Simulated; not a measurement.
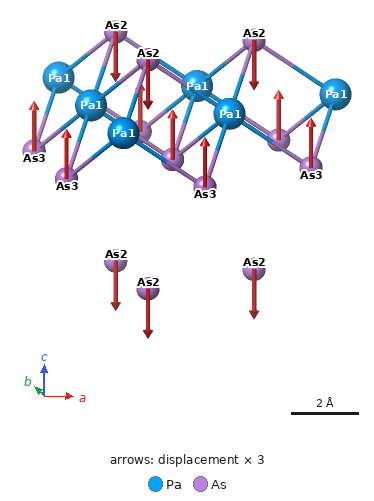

A relaxation of crystalline PaAs₂ (built on the CdI2 type) (coarse preliminary run). The starting structure is drawn; red arrows show the displacements (the part carried along by the change of the cell is left out), magnified 3 times.

A ball-and-stick model of the atoms within 5.8 Å of the atom that moves most (axes of the cell of the calculation), seen slightly off an axis.

All numbers below come from DFT PBEsol, scalar-relativistic, plane waves, PAW.

Input
```yaml
crystal:
  lattice:
    - [4.3473508726, 1.0e-10, 0.0]
    - [-2.1736754364, 3.7649162948, 0.0]
    - [0.0, 0.0, 7.0131792379]
  atoms:
    - { symbol: Pa, position: [0.0, 0.0, 0.0], spin: 0.29 }
    - { symbol: As, position: [0.3333333333, 0.6666666667, 0.252] }
    - { symbol: As, position: [0.6666666667, 0.3333333333, 0.748] }
basis:
  ecutwfc: 420
  ecutrho_ratio: 4
kpoints:
  mp_grid: { grid: [6, 6, 4] }
hamiltonian:
  xc: pbesol
scf:
  occupations: { method: gaussian, width: 0.05 }
  lower_state_search: "off"
output:
  forces: true
  stress: true
  eigenvalues: true
  populations: true
magnetization:
  spin_polarized: true
relax:
  f_tol: 0.04
  max_steps: 40
  cell: { stress_tol: 0.4, fix: [volume] }
checkpoint:
  read: start.run
  write: ck
  compress: false
  write_wavefunctions: false
  write_every: 100000
```

**What did the optimiser do to the structure, and how much energy did it gain?**

The largest moves relative to the cell, 0.52 Å, are those of As2 and As3. As3 goes along +c. Pa stays in place. The drawn cell changes at constant volume: a = b 4.347 → 4.268 Å (−1.8 %), c 7.013 → 7.276 Å (+3.7 %). Some distances before and after: Pa1–As2 3.070 → 2.795 Å. Among the angles between lasting bonds that change: As2–Pa1–As3 89.8° → 80.4°, Pa1–As2–Pa1 90.2° → 99.6°, As2–Pa1–As2 90.2° → 99.6°. The space group stays P-3m1 (No. 164). The energy falls by 403 meV per atom in 4 accepted moves (5 points after the start). Largest force component: 2 eV/Å at the start, 0.016 eV/Å at the end. The pressure goes from −10.93 to −0.75 GPa. At 1 point the geometry stayed and the basis and grid were re-selected for the new cell (energy shift of less than 0.05 meV per atom at most each time). The program noted that the starting moments weren't kept. The run may lie on a higher electronic state than the lowest, so the end point isn't shown to be the ground-state structure.

Run time: the PBEsol fixed-volume relaxation behind this (3 atoms in its input) took 36 s (wall time) on 4 threads (processor not recorded). The program was a development build.
